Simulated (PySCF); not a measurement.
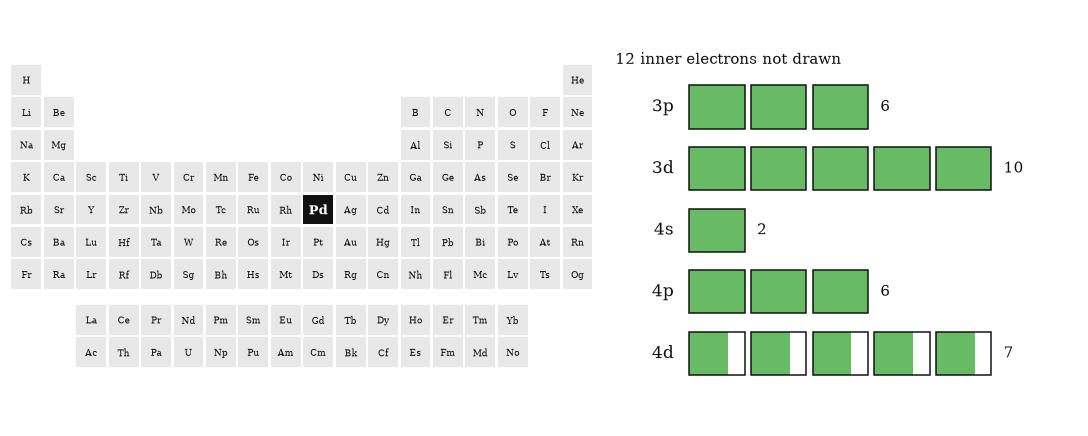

Figure 1. Left, the place of palladium in the periodic table; right, the outer shells of the nominal configuration: a box for each of the 2l + 1 orbitals, shaded by the share of the shell that is filled, with the electron count at the right.

## Run report: Pd³⁺, atomic calculation

System: Pd³⁺, configuration 1s2 2s2 2p6 3s2 3p6 3d10 4s2 4p6 4d7, multiplicity 4.
Method: unrestricted LC-wPBE, ANO-RCC-VTZP, spin-free X2C-1e, Gaussian nucleus (PySCF).

## Input file
```python
from pyscf import gto, scf, dft, mp, cc
import basis_set_exchange as bse
mol = gto.M(atom="Pd 0 0 0", charge=3, spin=3, symmetry="D2h",
            basis=gto.basis.parse(bse.get_basis("ANO-RCC-VTZP", elements=["Pd"], fmt="nwchem")),
            nucmod="G")
mf = dft.UKS(mol, xc="LC_WPBE").sfx2c1e()
mf.irrep_nelec = {'Ag': (8, 7), 'B1g': (2, 2), 'B2g': (2, 1), 'B3g': (2, 1), 'B1u': (3, 3), 'B2u': (3, 3), 'B3u': (3, 3)}
mf.kernel()
```

The script is an equivalent of what the driver set up; the driver started from orbitals of its own, so the log can be shorter than this script's would be, and it computed the properties (radii, ⟨L²⟩, response) afterwards. It held the occupations shell by shell, which the script's counts by irreducible representation don't always enforce.

Hardware: 1 CPU thread, shared host.

## Output (extracts)
```
damping factor = 0
level_shift factor = 0
DIIS = <class 'pyscf.scf.diis.CDIIS'>
diis_start_cycle = 1
diis_space = 10
diis_damp = 0
SCF conv_tol = 1e-09
SCF conv_tol_grad = None
number electrons alpha = 23  beta = 20
XC functionals = LC_WPBE
    O. A. Vydrov and G. E. Scuseria.,  J. Chem. Phys. 125, 234109 (2006)
cycle= 1 E= -5042.47470567393  delta_E= -0.00993  |g|= 0.0391  |ddm|= 0.0477
cycle= 2 E= -5042.47482744359  delta_E= -0.000122  |g|= 0.00751  |ddm|= 0.00732
cycle= 3 E= -5042.47483108538  delta_E= -3.64e-06  |g|= 0.00158  |ddm|= 0.00129
cycle= 4 E= -5042.47483144392  delta_E= -3.59e-07  |g|= 0.000551  |ddm|= 0.000533
cycle= 5 E= -5042.47483149541  delta_E= -5.15e-08  |g|= 1.98e-05  |ddm|= 0.000168
cycle= 6 E= -5042.47483149568  delta_E= -2.7e-10  |g|= 1.66e-06  |ddm|= 2e-05
converged SCF energy = -5042.47483149568  <S^2> = 3.7510602  2S+1 = 4.0005301
```

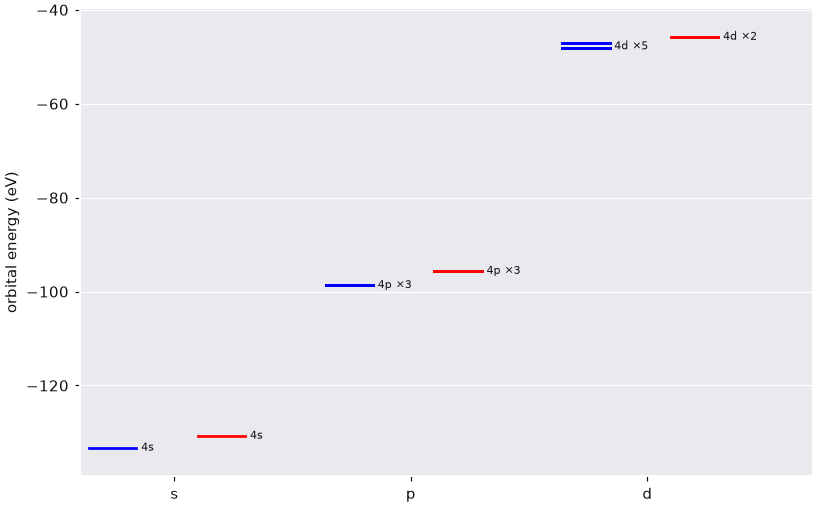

Figure 2. Orbital energies of the mean field, from the top down to −133.2 eV, by angular momentum, α spin at the left of each column and β at the right; ×n counts the orbitals under one label. The highest filled orbital is 4d β at −45.7 eV, the lowest empty one d β at −34.6 eV.

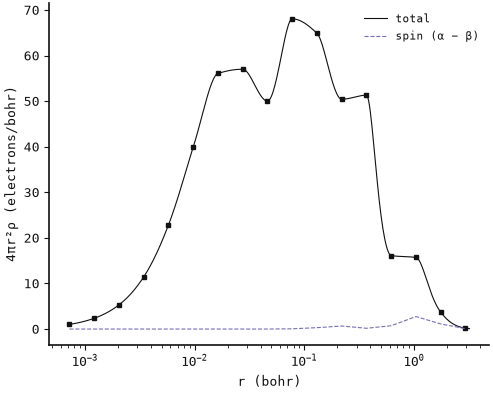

Figure 3. Spherically averaged radial density 4πr²ρ of the mean field and its spin part; markers are the stored points, which are sparse, and the line is a monotone interpolation between them. The largest stored value is 68.1 electrons/bohr at r = 0.078 bohr. Root-mean-square radii of the shells: 3d 0.391, 3s 0.405, 3p 0.408, 4s 1.00, 4p 1.10, 4d 1.42 bohr.

## Key numbers

- outcome: converged
- total energy: −5042.4748 hartree
- ⟨S²⟩: 3.751
- ⟨L²⟩: 12.01
- SCF iterations: 6
- CPU time: 11 s (integrals apart)

## Notes

Radii and densities are those of the two-component orbitals, without the picture-change correction, so the innermost s shells come out slightly too small (about 1 % for 1s near Z = 40, more for heavier atoms).
